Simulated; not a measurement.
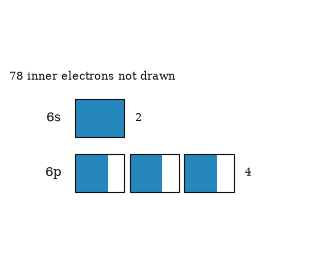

Figure 1. The outer shells as the input fills them: a box for each of the 2l + 1 orbitals, shaded by the share of the shell that is filled, with the electron count at the right.

## Atomic calculation for Fr³⁺

The Fr³⁺ ion in the configuration [Xe] 4f14 5d10 6s2 6p4 (high spin). Computed at this level: scalar-relativistic Kohn-Sham, LDA (Slater exchange, Perdew-Wang correlation), spin-polarised, spherical densities, finite nucleus (the in-house radial solver).

### Key numbers

```tsv
quantity	value
outcome	converged
total energy	−24233.8128 hartree
kinetic energy	27867.6714 hartree
electron–nucleus energy	−60773.3197 hartree
Hartree energy	9086.3108 hartree
exchange–correlation energy	−414.475329 hartree
radius at density 0.001 e/bohr³	3.75 bohr
SCF iterations	14
hardware	1 CPU thread, shared host
```

### Input file
```
Z 87
configuration [Hg] 6p4
relativity scalar-relativistic
functional lda,pw
spin polarised
nucleus finite rms 5.6951 fm
c 137.035999084
```

Energies in input and log are in hartree, lengths in bohr (the nuclear radius in fm).

### The program's output
```
1s      1   1.0000       -3721.25599763
2s      1   1.0000        -681.74503719
2p      1   3.0000        -576.99059658
3s      1   1.0000        -168.94535490
3p      1   3.0000        -139.40790148
3d      1   5.0000        -111.43730508
4s      1   1.0000         -41.62654769
4p      1   3.0000         -31.95115913
4d      1   5.0000         -21.44135038
4f      1   7.0000         -10.02428557
5s      1   1.0000          -9.17969916
5p      1   3.0000          -6.30795886
5d      1   5.0000          -3.14796812
6s      1   1.0000          -2.03980994
6p      1   3.0000          -1.38524927
1s      2   1.0000       -3721.25357938
2s      2   1.0000        -681.74377454
2p      2   3.0000        -576.98879996
3s      2   1.0000        -168.94382959
3p      2   3.0000        -139.40623802
3d      2   5.0000        -111.43575394
4s      2   1.0000         -41.62416991
4p      2   3.0000         -31.94859607
4d      2   5.0000         -21.43855671
4f      2   7.0000         -10.02132094
5s      2   1.0000          -9.17341935
5p      2   3.0000          -6.30082515
5d      2   5.0000          -3.13512241
6s      2   1.0000          -1.99521368
6p      2   1.0000          -1.33635001
Etot -24233.81279865067
Ekin 27867.671390873045
Encl -60773.319699450905
Eh 9086.310838763517
Exc -414.47532883632596
err 1.4062625959017621e-08
it 14
```

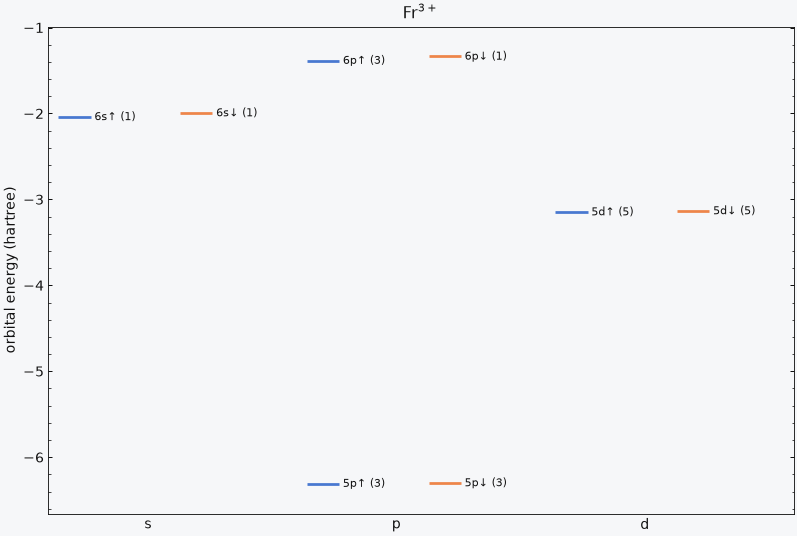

Figure 2. The outer levels are drawn by angular momentum (occupations in brackets, up spins at the left of each column and down spins at the right). The highest occupied level is 6p down at −1.34 hartree. The highest 4 occupied levels, from the top down, are 6p down (−1.34 hartree), 6p up (−1.39 hartree), 6s down (−2.00 hartree), 6s up (−2.04 hartree). The largest exchange splitting (down less up) among the shells drawn in both spins is that of 6p, 0.0489 hartree.

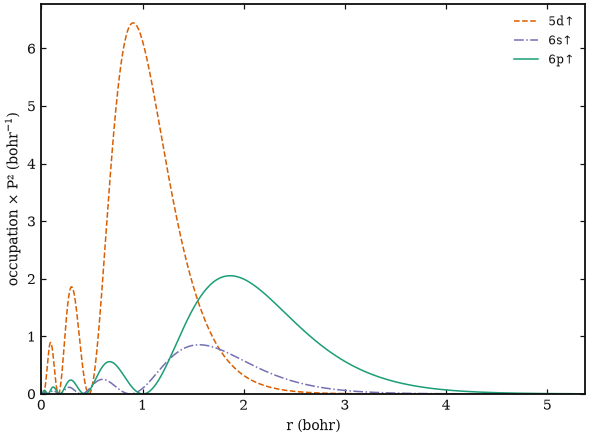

Figure 3. The radial probability densities P² of 6s up, 5d up and 6p up, each times its occupation. 5d up: outer maximum at 0.907 bohr, ⟨r⟩ = 1.03 bohr, 2 nodes, eigenvalue −85.7 eV; 6s up: outer maximum at 1.56 bohr, ⟨r⟩ = 1.71 bohr, 5 nodes, eigenvalue −55.5 eV; 6p up: outer maximum at 1.87 bohr, ⟨r⟩ = 2.07 bohr, 4 nodes, eigenvalue −37.7 eV. The innermost lobes are too small to be seen at this scale.

The run behind this needed 0.3 s of wall time on one thread (processor not recorded).
